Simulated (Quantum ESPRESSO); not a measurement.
# HfSeS: electron bands

A single layer of HfSeS with a hexagonal cell, 3.0 Å from its lowest to its highest nuclei, with a = 3.717 Å in the plane. The bands below were taken from a PBE calculation by Quantum ESPRESSO (a plane-wave cutoff of 1415 eV). Dots are the computed points. Zero is the top of the valence band.

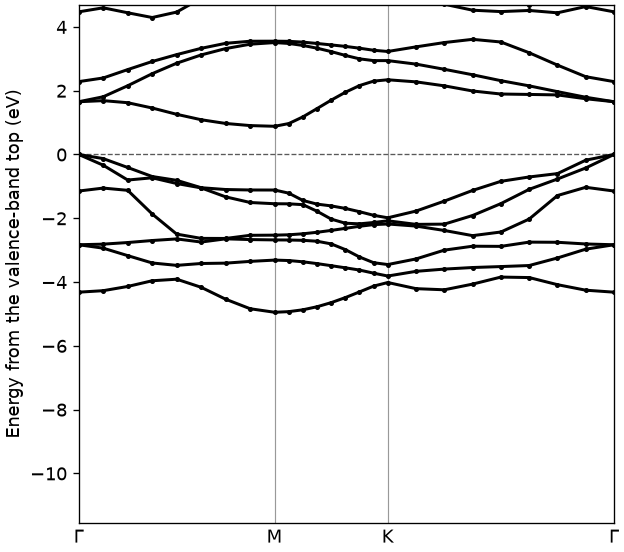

Along this path the valence-band top lies at Γ and the conduction-band bottom at M. The gap between them is 0.88 eV and indirect; the smallest vertical gap is 1.65 eV, at Γ. The top valence bands (6 of them) reach down to −4.9 eV. Spin–orbit coupling is left out.

| point | highest filled (eV) | lowest empty (eV) | difference (eV) |
| --- | --- | --- | --- |
| Γ | 0.00 | 1.65 | 1.65 |
| M | −1.12 | 0.88 | 2.00 |
| K | −1.99 | 2.34 | 4.33 |

Measured cost of this study's runs, whether or not they are used above (Quantum ESPRESSO's pw.x, PBE, HfSeS, 3 atoms, cutoff 104 Ry), all on 4 MPI ranks of Arm Neoverse V1, shared host:

| run | k-mesh | wall time |
| --- | --- | --- |
| SCF | 9×9×1 | 48 s |
| bands at fixed density | – | 29 s |

Each time is that of one step. Some steps read the files of earlier runs, which need not all be listed here.

[This study's Quantum ESPRESSO runs used version 7.5.]
